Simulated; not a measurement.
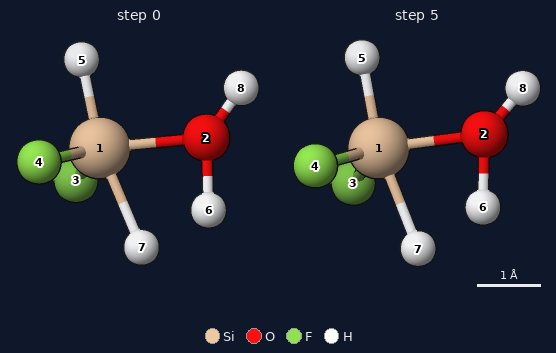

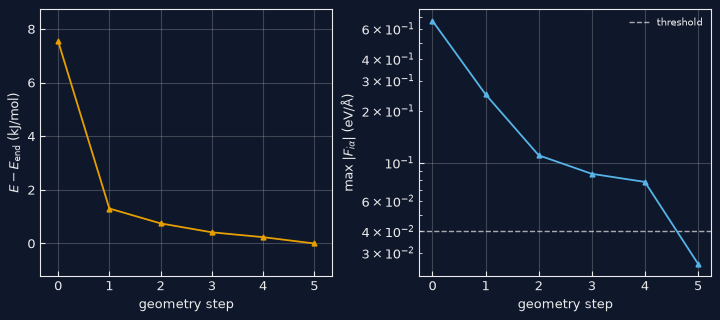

First and last geometry of a constrained relaxation of SiH4OF2, with the history of the run. Style: ball-and-stick. Shown at a tilt.

The reaction that was planned forms Si1–H7, O2–H6 and breaks Si1–O2, H6–H7 (atoms numbered from 1 in input order).

All numbers below come from RKS PBE0-D4/def2-SVP.

Input file:
```yaml
crystal:
  periodic: [false, false, false]
  atoms:
    - {symbol: Si, position_ang: [-0.326500, 0.487300, -0.179200]}
    - {symbol: O, position_ang: [0.916300, -0.587600, 0.412700]}
    - {symbol: F, position_ang: [-0.550600, 0.446300, -1.773200]}
    - {symbol: F, position_ang: [-1.496000, 0.934400, 0.834500]}
    - {symbol: H, position_ang: [0.453100, 1.724300, -0.119700]}
    - {symbol: H, position_ang: [0.141900, -1.462600, 0.294900]}
    - {symbol: H, position_ang: [-0.984300, -1.147200, -0.107900]}
    - {symbol: H, position_ang: [1.846100, -0.394900, 0.637900]}
basis:
  gaussian: {orbitals: def2-SVP}
hamiltonian: {xc: pbe0, dispersion: d4}
relax: {f_tol: 0.04, max_steps: 150, escape_saddle: false, constraints: [{distance: [0, 6]}, {distance: [1, 5]}, {distance: [0, 1]}, {distance: [5, 6]}]}
```

Run as
```bash
dft run in.yaml --threads 4 --pin off --events-out ev --progress --plain --max-ram 9574MiB
```

What do the curves and the structures tell?

Answer. It converged. The atom that moves furthest after the best rigid fit is H6 (0.080 Å). Largest moves by element: H 0.080 Å, O 0.077 Å, F 0.071 Å, Si 0.019 Å. Among the contacts that change: Si1–H5 1.463 → 1.491 Å, Si1–F3 1.610 → 1.623 Å, O2–H8 0.976 → 0.971 Å. Bond angles that change, for instance: Si1–O2–H6 87.4° → 82.1°, F3–Si1–F4 121.9° → 117.8°, Si1–O2–H8 129.4° → 133.3°. Over 5 geometry steps the energy falls by 7.55 kJ/mol. The largest force component left free by the constraints goes from 0.67 to 0.026 eV/Å. The run took 5 s on 4 threads of Arm Neoverse V2, on a shared host.
